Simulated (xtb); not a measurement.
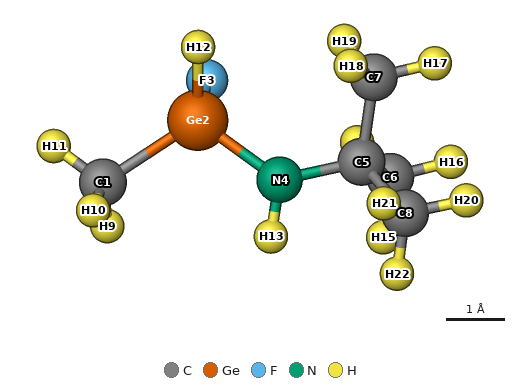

Fig. 1: The input geometry (ball-and-stick view, seen at a tilt; atoms are numbered from 1 in the order of the input). Sticks mark near contacts.

C5H14FGeN: geometry relaxation (part 1 of 3)

System: C5H14FGeN.
Method: GFN2-xTB, ALPB solvent dmso (xtb 6.7.1 later snapshot).

The geometry was optimised with GFN2-xTB.

## The input (geom.xyz)
```
22

C     -0.37142200    -3.01116300    -1.67061700
Ge     0.59665000    -1.71122800    -0.55381300
F      0.64241000    -2.43393900     1.08614700
N     -0.27209600    -0.13791200    -0.51608900
C     -0.06801300     1.00897600     0.36421600
C     -0.84204100     0.82459300     1.67384000
C      1.42110600     1.14245400     0.66289000
C     -0.56531700     2.26131900    -0.36630800
H     -1.36138100    -3.19001900    -1.25891700
H     -0.47475700    -2.64421500    -2.68667400
H      0.16307500    -3.95583500    -1.69413800
H      2.07255800    -1.52272400    -0.78115800
H     -1.24740700    -0.20153700    -0.77721100
H     -0.51691900    -0.09245200     2.16054400
H     -1.91034500     0.75341500     1.47746500
H     -0.66697100     1.66156400     2.34503700
H      1.60955700     2.02619300     1.26647600
H      1.97935200     1.22151200    -0.26775900
H      1.76597600     0.26460000     1.20780400
H     -0.40361100     3.14549400     0.24457500
H     -0.03083300     2.38031300    -1.30558300
H     -1.62887000     2.18079100    -0.58212700
```

## File detailed.inp
```
$chrg 0
$spin 0
$gbsa
   gbsagrid=tight
$end
```

Machine: 1 thread of Arm Neoverse V1, 24 GiB of memory available, shared host.

Launch command:
```bash
xtb geom.xyz --opt --input detailed.inp --alpb dmso | tee geom.out
```

## The program's output
```
* xtb version 6.7.1
   ID    Z sym.   atoms
    1    6 C      1, 5-8
    2   32 Ge     2
    3    9 F      3
    4    7 N      4
    5    1 H      9-22

           -------------------------------------------------
          |                Calculation Setup                |
           -------------------------------------------------

          program call               : xtb geom.xyz --opt --input detailed.inp --alpb dmso
          coordinate file            : geom.xyz
          omp threads                :                     1

           -------------------------------------------------
          |                 G F N 2 - x T B                 |
           -------------------------------------------------

      * Hamiltonian:
        H0-scaling (s, p, d)           1.850000    2.230000    2.230000
        zeta-weighting                 0.500000
      * Dispersion:
        s8                             2.700000
        a1                             0.520000
        a2                             5.000000
        s9                             5.000000
      * Repulsion:
        kExp                           1.500000    1.000000
        rExp                           1.000000
      * Coulomb:
        alpha                          2.000000
        third order                    shell-resolved
        anisotropic                    true
        a3                             3.000000
        a5                             4.000000
        cn-shift                       1.200000
        cn-exp                         4.000000
        max-rad                        5.000000

      * Solvation model:               ALPB
        Solvent                        dmso
        Parameter file                 internal GFN2-xTB/ALPB
        Dielectric constant                4.6680E+01
        Reference state                gsolv [1 M gas/solution]
        Free energy shift                  7.1947E-03 Eh       4.5147E+00 kcal/mol
        Temperature                        2.9815E+02 K
        Density                            1.1000E+00 kg/L
        Solvent mass                       7.8130E+01 g/mol
        Interaction kernel             P16
        Born radius scaling (c1)           1.7927E+00
        Born radii integrator          GBOBC
        Born offset                        0.0000E+00 a0       0.0000E+00 AA
        H-bond correction              true
        Ion screening                  false
        Surface tension                    1.0000E-05 Eh       1.5569E+01 dyn/cm
        Grid points                               974 per atom

          ...................................................
          :                      SETUP                      :
          :.................................................:
          :  # basis functions                  52          :
          :  # atomic orbitals                  51          :
          :  # shells                           31          :
          :  # electrons                        50          :
          :  max. iterations                   250          :
          :  Hamiltonian                  GFN2-xTB          :
          :  restarted?                      false          :
          :  GBSA solvation                   true          :
          :  PC potential                    false          :
          :  electronic temp.          300.0000000     K    :
          :  accuracy                    1.0000000          :
          :  -> integral cutoff          0.2500000E+02      :
          :  -> integral neglect         0.1000000E-07      :
          :  -> SCF convergence          0.1000000E-05 Eh   :
          :  -> wf. convergence          0.1000000E-03 e    :
          :  Broyden damping             0.4000000          :
          :  net charge                          0          :
          :  unpaired electrons                  0          :
          ...................................................

 iter      E             dE          RMSdq      gap      omega  full diag
   1    -27.3722578 -0.273723E+02  0.470E+00    5.18       0.0  T
   2    -27.2331090  0.139149E+00  0.760E+00    8.65       1.0  T
   3    -27.7557554 -0.522646E+00  0.337E+00    7.50       1.0  T
   4    -27.7906514 -0.348959E-01  0.150E+00    7.01       1.0  T
   5    -27.8029920 -0.123406E-01  0.237E-01    6.85       1.0  T
   6    -27.8025535  0.438432E-03  0.307E-01    6.84       1.0  T
   7    -27.8030294 -0.475850E-03  0.804E-02    6.89       1.0  T
   8    -27.8030470 -0.176029E-04  0.172E-02    6.89       1.2  T
   9    -27.8030468  0.211784E-06  0.127E-02    6.88       1.7  T
  10    -27.8030474 -0.580254E-06  0.127E-03    6.88      16.7  T
  11    -27.8030474  0.246974E-08  0.673E-04    6.88      31.7  T
  12    -27.8030474 -0.759582E-08  0.178E-04    6.88     120.0  T

   *** convergence criteria satisfied after 12 iterations ***

         #    Occupation            Energy/Eh            Energy/eV
      -------------------------------------------------------------
         1        2.0000           -0.7660072             -20.8441
       ...           ...                  ...                  ...
        19        2.0000           -0.4528202             -12.3219
        20        2.0000           -0.4476913             -12.1823
        21        2.0000           -0.4412936             -12.0082
        22        2.0000           -0.4361857             -11.8692
        23        2.0000           -0.4226881             -11.5019
        24        2.0000           -0.4217712             -11.4770
        25        2.0000           -0.3684131             -10.0250 (HOMO)
        26                         -0.1154681              -3.1420 (LUMO)
        27                         -0.0827302              -2.2512
        28                         -0.0598847              -1.6295
        29                         -0.0082425              -0.2243
        30                          0.0440791               1.1995
       ...                                ...                  ...
        51                          1.1298353              30.7444
      -------------------------------------------------------------
                  HL-Gap            0.2529450 Eh            6.8830 eV
             Fermi-level           -0.2419406 Eh           -6.5835 eV

 SCC (total)                   0 d,  0 h,  0 min,  0.014 sec
 SCC setup                      ...        0 min,  0.001 sec (  7.893%)
 Dispersion                     ...        0 min,  0.000 sec (  0.759%)
 classical contributions        ...        0 min,  0.000 sec (  0.161%)
 integral evaluation            ...        0 min,  0.002 sec ( 11.670%)
 iterations                     ...        0 min,  0.007 sec ( 51.246%)
 molecular gradient             ...        0 min,  0.004 sec ( 27.463%)
 printout                       ...        0 min,  0.000 sec (  0.677%)

         :::::::::::::::::::::::::::::::::::::::::::::::::::::
         ::                     SUMMARY                     ::
         :::::::::::::::::::::::::::::::::::::::::::::::::::::
         :: total energy             -27.503370360451 Eh    ::
         :: w/o Gsasa/hb/shift       -27.492721414872 Eh    ::
         :: gradient norm              0.009992532779 Eh/a0 ::
         :: HOMO-LUMO gap              6.882984095463 eV    ::
         ::.................................................::
         :: SCC energy               -27.802959205570 Eh    ::
         :: -> isotropic ES            0.031464651519 Eh    ::
         :: -> anisotropic ES          0.003973117117 Eh    ::
         :: -> anisotropic XC          0.012798751692 Eh    ::
         :: -> dispersion             -0.015497977193 Eh    ::
         :: -> Gsolv                  -0.015142581854 Eh    ::
         ::    -> Gelec               -0.004493636275 Eh    ::
         ::    -> Gsasa               -0.016323521846 Eh    ::
         ::    -> Ghb                 -0.001520117781 Eh    ::
         ::    -> Gshift               0.007194694049 Eh    ::
         :: repulsion energy           0.299588845119 Eh    ::
         :: add. restraining           0.000000000000 Eh    ::
         :: total charge               0.000000000000 e     ::
         :::::::::::::::::::::::::::::::::::::::::::::::::::::

      -----------------------------------------------------------
     |                   =====================                   |
     |                        A N C O P T                        |
     |                   =====================                   |
     |               Approximate Normal Coordinate               |
     |                Rational Function Optimizer                |
      -----------------------------------------------------------

          ...................................................
          :                      SETUP                      :
          :.................................................:
          :   optimization level            normal          :
          :   max. optcycles                   200          :
          :   ANC micro-cycles                  20          :
          :   degrees of freedom                60          :
          :.................................................:
          :   RF solver                   davidson          :
          :   write xtbopt.log                true          :
          :   linear?                        false          :
          :   energy convergence         0.5000000E-05 Eh   :
          :   grad. convergence          0.1000000E-02 Eh/α :
          :   maximum RF displ.          1.0000000          :
          :   Hlow (freq-cutoff)         0.1000000E-01      :
          :   Hmax (freq-cutoff)         5.0000000          :
          :   S6 in model hess.         20.0000000          :
          ...................................................

generating ANC from exact Hessian ...
Using Lindh-Hessian (1995)
 Shifting diagonal of input Hessian by    9.3542561886188966E-003
 Lowest  eigenvalues of input Hessian
    0.000000    0.000000    0.000000    0.000000    0.000000    0.000000
    0.010000    0.011161    0.011516    0.014192    0.014912    0.019007
    0.019124    0.019344    0.019513    0.019907    0.020724    0.024452
 Highest eigenvalues
    1.144495    1.150753    1.232353    1.250013    1.347199    1.453352

........................................................................
.............................. CYCLE    1 ..............................
........................................................................

 iter      E             dE          RMSdq      gap      omega  full diag
   1    -27.8030474 -0.278030E+02  0.985E-05    6.88       0.0  T
   2    -27.8030474 -0.333955E-11  0.527E-05    6.88     404.4  T
   3    -27.8030474  0.864020E-11  0.418E-05    6.88     509.7  T
     SCC iter.                  ...        0 min,  0.002 sec
     gradient                   ...        0 min,  0.004 sec
 * total energy  :   -27.5033704 Eh     change       -0.6930279E-10 Eh
   gradient norm :     0.0099919 Eh/α   predicted     0.0000000E+00 (-100.00%)
   displ. norm   :     0.0471166 α      lambda       -0.1706717E-03
   maximum displ.:     0.0252840 α      in ANC's #16, #5, #11, ...

........................................................................
.............................. CYCLE    2 ..............................
........................................................................

 iter      E             dE          RMSdq      gap      omega  full diag
   1    -27.8026131 -0.278026E+02  0.143E-01    6.78       0.0  T
   2    -27.8026166 -0.349281E-05  0.646E-02    6.79       1.0  T
   3    -27.8025973  0.193641E-04  0.604E-02    6.78       1.0  T
   4    -27.8026222 -0.248945E-04  0.134E-02    6.79       1.6  T
   5    -27.8026235 -0.133430E-05  0.658E-03    6.79       3.2  T
   6    -27.8026238 -0.303829E-06  0.224E-03    6.79       9.5  T
   7    -27.8026238 -0.175025E-07  0.140E-03    6.79      15.2  T
   8    -27.8026238 -0.111459E-07  0.269E-04    6.79      79.1  T
   9    -27.8026238 -0.371472E-09  0.378E-05    6.79     564.1  T
     SCC iter.                  ...        0 min,  0.005 sec
     gradient                   ...        0 min,  0.004 sec
 * total energy  :   -27.5034990 Eh     change       -0.1286438E-03 Eh
   gradient norm :     0.0070990 Eh/α   predicted    -0.8575827E-04 ( -33.34%)
   displ. norm   :     0.0668818 α      lambda       -0.1827191E-03
   maximum displ.:     0.0353868 α      in ANC's #5, #16, #11, ...

........................................................................
.............................. CYCLE    3 ..............................
........................................................................

 iter      E             dE          RMSdq      gap      omega  full diag
   1    -27.8020324 -0.278020E+02  0.139E-01    6.69       0.0  T
   2    -27.8020400 -0.763846E-05  0.631E-02    6.71       1.0  T
   3    -27.8020364  0.360331E-05  0.608E-02    6.70       1.0  T
   4    -27.8020586 -0.221354E-04  0.275E-02    6.71       1.0  T
   5    -27.8020600 -0.143013E-05  0.619E-03    6.70       3.4  T
   6    -27.8020601 -0.121985E-06  0.116E-03    6.71      18.4  T
   7    -27.8020601  0.310995E-08  0.827E-04    6.71      25.8  T
   8    -27.8020601 -0.417078E-08  0.148E-04    6.71     144.0  T
     SCC iter.                  ...        0 min,  0.005 sec
     gradient                   ...        0 min,  0.004 sec
 * total energy  :   -27.5036139 Eh     change       -0.1148863E-03 Eh
   gradient norm :     0.0032982 Eh/α   predicted    -0.9181357E-04 ( -20.08%)
   displ. norm   :     0.0306671 α      lambda       -0.4540134E-04
   maximum displ.:     0.0159269 α      in ANC's #2, #1, #5, ...

........................................................................
.............................. CYCLE    4 ..............................
........................................................................
```

The xtb run behind this (22 atoms in its input) took 0.12 s of wall time on one thread of Arm Neoverse V1. The machine was shared with other jobs, which can slow a run.
